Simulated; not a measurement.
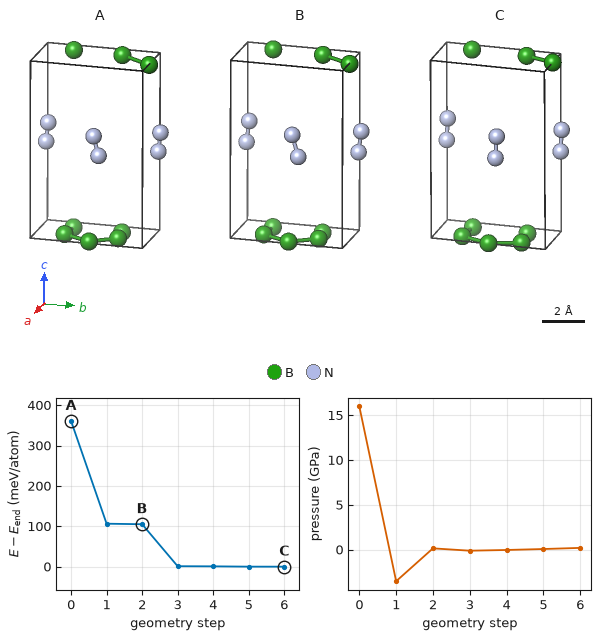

Frames of a relaxation of crystalline B₃N₂ (a generated structure, set up in P1) (coarse preliminary run), marked on the history of the run. A ball-and-stick model of the cell of the calculation, seen slightly off an axis.

All numbers below come from DFT PBE, scalar-relativistic, plane waves, PAW. Settings: plane-wave cutoff 420 eV; k-point mesh 6 × 4 × 4; occupations gaussian; smearing width 0.2 eV; no spin polarisation; cell and atoms relaxed; force threshold 0.025 eV/Å; at most 60 steps.

What happens along the run?

Answer. The run was cut off at its time limit before the relaxation converged, so the last structure is only a point on the way. A B atom moves most relative to the cell: 0.24 Å along [−1 −2 −1]. Largest moves by element: B 0.24 Å, N 0.22 Å. Cell: a 3.390 → 3.320 Å (−2.1 %), b 5.644 → 5.749 Å (+1.9 %), c 8.951 → 8.960 Å (+0.1 %), α 91.2° → 92.0°, β 90.6° → 90.8°, γ 90.2° → 88.8°. Volume −0.2 %. Some distances before and after: B–B 1.937 → 1.673 Å, B–B 1.457 → 1.679 Å, B–B 1.864 → 1.653 Å, B–B 1.857 → 1.667 Å. Bond angles that change, for instance: B–B–B 76.0° → 60.2°, B–B–B 117.4° → 128.9°, B–B–B 140.3° → 128.9°. The space group stays P1 (No. 1). The energy falls by 361 meV per atom in 6 geometry steps. The largest force component goes from 21 to 0.098 eV/Å. The pressure goes from 15.98 to 0.20 GPa. The run took 6.8 min on 1 thread of Intel(R) Xeon(R) Processor @ 2.50GHz (Skylake/Cascade Lake), on a shared host, peak memory 0.51 GiB. From step 0 to 2: an N atom moves most (0.09 Å), volume +0.2 %, energy −256 meV per atom. From step 2 to 6: N atoms move most (0.20 Å), volume −0.4 %, energy −105 meV per atom.

Limits of the set-up: layers or molecules are held without a dispersion correction, so their spacing is unreliable.
